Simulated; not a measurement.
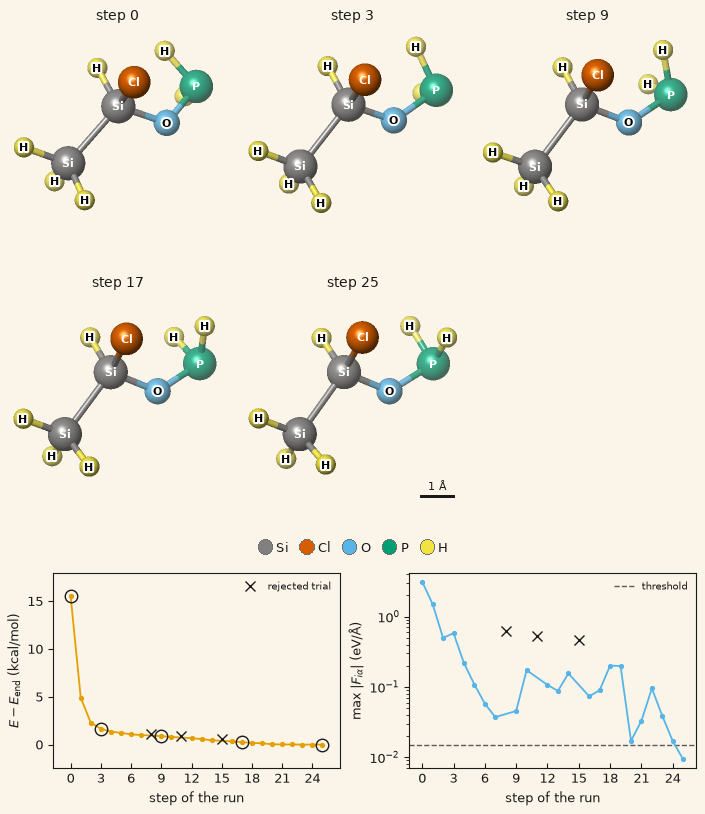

Frames of a relaxation of Si2PH6OCl, marked on the history of the run. A ball-and-stick model, seen from a free direction.

The run was meant to prepare an end point of a later path (inversion) calculation, from a guessed geometry; whether the relaxed structure still is that end point isn't judged here.

Level of theory: RKS B3LYP-D4/6-31G*. Settings: no spin polarisation; force threshold 0.015 eV/Å; at most 40 steps.

What happens along the run?

Answer. The atom that moves furthest after the best rigid fit is an H atom (1.67 Å). By element the largest moves are H 1.67 Å, Cl 0.55 Å, O 0.53 Å, P 0.45 Å, Si 0.39 Å. Among the contacts that change: O–P 1.575 → 1.681 Å, Si–Si 2.268 → 2.337 Å, Cl–Si 2.026 → 2.092 Å, H–Si 1.432 → 1.486 Å. Among the angles between lasting bonds that change: Si–O–P 117.7° → 130.8°, H–Si–H 103.2° → 109.1°, Si–Si–O 112.9° → 107.7°. Among other motions, groups turn about O–P by about 60°, O–Si by about 25°. After 22 accepted moves (25 points after the start) the energy has fallen by 15.5 kcal/mol. The largest force component goes from 3.1 to 0.0093 eV/Å. The line search rejected the trial steps at points 8, 11, 15 of the run, counted from 0. The run took 76 s on 2 threads of Intel(R) Xeon(R) Platinum 8488C (Sapphire Rapids), on a shared host, peak memory 0.26 GiB. From step 0 to 3: an H atom moves most (0.50 Å), energy −13.8 kcal/mol. From step 3 to 9: an H atom moves most (0.46 Å), energy −0.78 kcal/mol. From step 9 to 17: an H atom moves most (0.51 Å), energy −0.64 kcal/mol. From step 17 to 25: an H atom moves most (0.41 Å), energy −0.25 kcal/mol.
